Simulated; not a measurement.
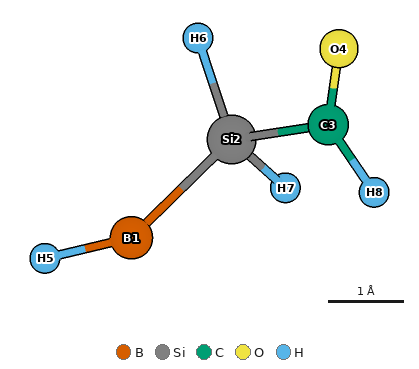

Fig. 1: The input geometry (ball-and-stick view, seen at a tilt; atoms are numbered from 1 in the order of the input). Bond lengths as drawn: B–H 1.20 Å, B–Si 1.98 Å, C–H 1.13 Å, C–O 1.21 Å, C–Si 1.95 Å and H–Si 1.49 to 1.50 Å.

# CH4BOSi: single-point calculation

- system: CH4BOSi, multiplicity 2
- method: r2SCAN/def2-SVP, UKS

The geometry was optimised with B3LYP/def2-SVP.

The program's output
```
Functional definition: r2SCAN
  name "r2SCAN"
  parameter k0 = 0.174
  parameter k1 = 0.065
  parameter a1 = 4.9479
  exchange = r2scan_x(k0 = k0, k1 = k1, a1 = a1)
  correlation = r2scan_c
883 factors; their error is unknown
mean field evaluation 1: about -11685.5149 eV, gradient 3.2e1 eV
mean field evaluation 2: about -11554.4118 eV, gradient 1.3e2 eV
mean field evaluation 4: about -11690.3234 eV, gradient 1.2e1 eV
mean field evaluation 8: about -11690.9724 eV, gradient 2.1e-1 eV
mean field evaluation 16: about -11690.9215 eV, gradient 2.8e-3 eV
mean field evaluation 32: about -11690.5258 eV, gradient 3.6e0 eV
mean field -11690.92151694 eV, -429.6334413563 hartree, gradient 2.7e-5 eV, S^2 0.756837; 3 other end points of the search recorded, 0 dependent functions left out
reference -11690.92152770 eV, -429.6334417518 hartree; 19, 18 occupied and 61, 62 virtual orbitals, 883 factors
Total energy: -11690.92152770 eV, -429.6334417518 hartree
```

This output came from the following input.

Input
```yaml
crystal:
  periodic: [false, false, false]
  atoms:
    - symbol: B
      position_ang: [-0.804658, 0.889589, -1.097933]
    - symbol: Si
      position_ang: [0.673641, -0.212027, -0.388372]
    - symbol: C
      position_ang: [0.326143, -0.542336, 1.504526]
    - symbol: O
      position_ang: [1.027995, -0.117887, 2.388510]
    - symbol: H
      position_ang: [-1.101482, 1.813567, -1.801635]
    - symbol: H
      position_ang: [2.075061, 0.291356, -0.517187]
    - symbol: H
      position_ang: [0.541109, -1.533263, -1.083983]
    - symbol: H
      position_ang: [-0.591607, -1.153399, 1.746175]
basis:
  gaussian:
    orbitals: def2-SVP
magnetization:
  spin_polarized: true
  initial_magnetization: 1
hamiltonian:
  xc: {name: r2SCAN}
```

Run as:
```bash
dft run in.yaml --threads 1 --pin off --max-ram 3480MiB --events-out events.jsonl --progress --plain --runs-dir runs
```

Key numbers

| quantity | value |
| --- | --- |
| outcome | converged |
| total energy | −429.633442 hartree |
| basis functions | 80 |
| ⟨S²⟩ | 0.757 |
| SCF solution under orbital rotations | stable |
| hardware | 1 thread of Arm Neoverse V1, 112 GiB of memory available, shared host |
| wall time | 14 s |
| peak memory | 0.2 GiB |
